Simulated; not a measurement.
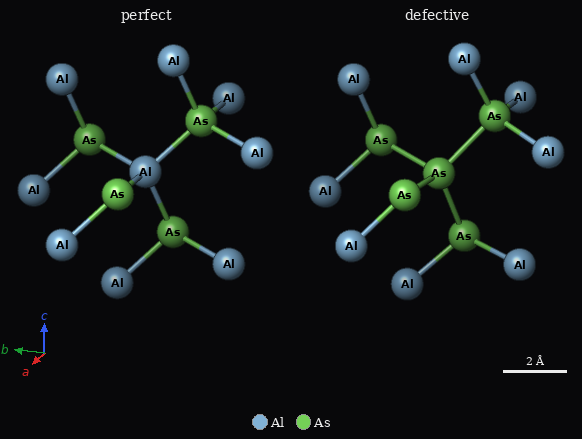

Left: perfect AlAs. Right: the same region with one point defect, after relaxing the atoms in a supercell of 64 sites. A ball-and-stick model of the atoms within 4.6 Å of one point, in a slice 5.0 Å thick across the line of sight, seen from a free direction.

Computed with an electronic-structure code, DFT, PBEsol, PAW, plane waves. Set-up: plane-wave cutoff 420 eV; k-point mesh 1 × 1 × 1; mesh shifted by (0.25, 0.25, 0.25); no spin polarisation. Fermi-Dirac smearing of 0.01 eV. The axes drawn are those of the host's conventional cell.

Q: Which defect is it?

A: An aluminium atom is replaced by arsenic.

The charge state of the cell is 0.

Q: How does the lattice respond?

A: In the host the Al atom has 4 As at 2.46 Å; the As atom ends with 4 As at 2.55 to 2.59 Å. Of the host's atoms, an arsenic atom moves furthest from its site, by 0.18 Å. The As atom itself moves 0.11 Å from where it was put.

The PBEsol relaxation behind this (64 atoms in its input) took 4.7 s of wall time on one NVIDIA GB200 GPU, with 8 threads of Arm Neoverse V2. The machine was shared, so the time is rough. The program was a development build.
